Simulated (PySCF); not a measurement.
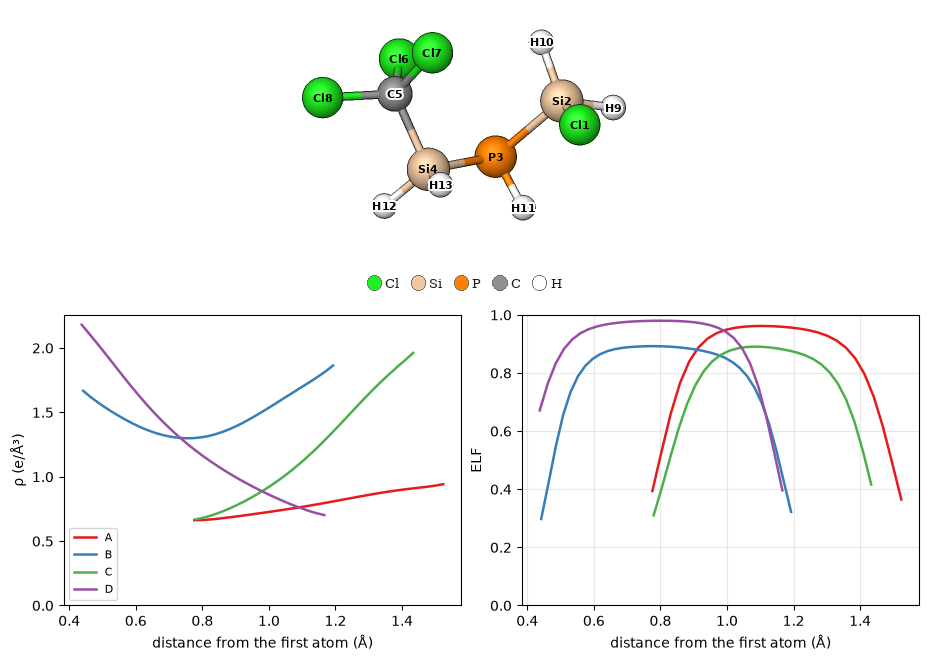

Figure 1: CH5Cl4PSi2 (SMILES Cl[SiH2]P[SiH2]C(Cl)(Cl)Cl). Electron density and electron localisation function along straight lines between neighbouring atoms. The curves leave out the atomic cores. The structure is drawn too.

Geometry: GFN2-xTB.

Theory: CAM-B3LYP/def2-SVPD, SCF density, gas phase in PySCF 2.14.0.

Input

```
{"job": {"kind": "uv", "xc": "CAM-B3LYP", "basis": "def2-SVPD", "nstates": 8, "ntriplets": 3}, "charge": 0, "multiplicity": 1}
Cl     2.250434    -1.285055     1.483900
Si     2.001597     0.589762     0.798082
P      0.942004     0.669230    -1.192293
Si    -0.744002    -0.759996    -1.027430
C     -1.915794     0.125840     0.245908
Cl    -1.758998     1.883385     0.082678
Cl    -1.455943    -0.326382     1.900985
Cl    -3.603125    -0.330169    -0.012087
H      3.319739     1.175003     0.558888
H      1.238145     1.366493     1.766231
H      1.785232    -0.220313    -1.834876
H     -1.466853    -0.774725    -2.297831
H     -0.596825    -2.112587    -0.489883
```

Launched as:

```sh
OMP_NUM_THREADS=1 python probes_run.py task.json out
```

> Which curve belongs to which contact (C–Cl, C–Si, Si–Cl and Si–P)? The first atom named is at distance zero.

Curve A: Si–P (2.22 Å): ρ at the midpoint is about 0.77 e/Å³; the ELF peaks at about 0.95 between the atoms, as expected for a shared electron pair. Curve B: C–Cl (1.77 Å): ρ is about 1.4 e/Å³ halfway; the ELF peaks at about 0.90 between the atoms; a shared electron pair. Curve C: Si–Cl (2.01 Å): ρ at the midpoint is about 0.93 e/Å³; the ELF peaks at about 0.90 between the atoms (a polar covalent bond). Curve D: C–Si (1.94 Å): ρ at the midpoint is about 0.9 e/Å³; the ELF peaks at about 1 between the atoms: a covalent bond.

The TDDFT CAM-B3LYP/def2-SVPD run behind this (13 atoms in its input) needed 2.7 min (wall time) on one thread of Arm Neoverse N1, with a peak memory of 1.1 GiB. The host was shared, so the time is rough.
